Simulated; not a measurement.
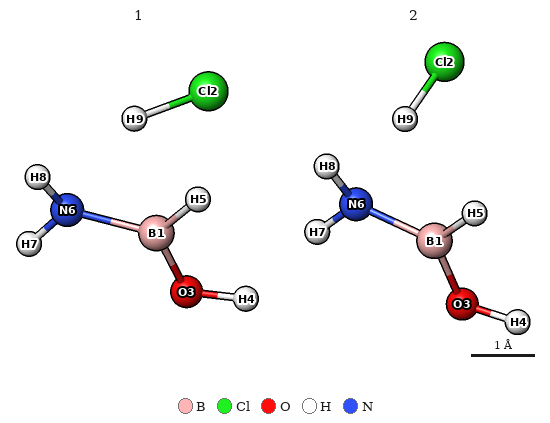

Two geometries of BNH$_{5}$OCl, drawn at one scale. One is the start of a relaxation, the other its converged end. A ball-and-stick model, seen from a free direction.

The calculation used RKS PBE0-D4/def2-SVP. Settings: no spin polarisation; force threshold 0.03 eV/Å; at most 50 steps.

**Which geometry has the lower energy?**

Structure 2 is the relaxed one. The run prepares an end point of a later path (reaction) calculation, from a guessed geometry. The energy falls by 0.208 eV in 8 accepted moves (9 points after the start). The largest force component goes from 2.1 to 0.022 eV/Å. The line search rejected the trial step at point 5 of the run. Cl2 moves most after the best rigid fit: 0.80 Å. By element the largest moves are Cl 0.80 Å, H 0.46 Å, N 0.27 Å, O 0.23 Å, B 0.14 Å. Near-neighbour distances that change, for instance: B1–N6 1.482 → 1.420 Å, Cl2–H9 1.335 → 1.313 Å. Cost: 17 s on 2 threads of Arm Neoverse V2, on a shared host, peak memory 0.15 GiB.

Limits of the set-up: the start holds two separate molecules, 2.3 Å apart at their closest, whose relative position is a soft coordinate.
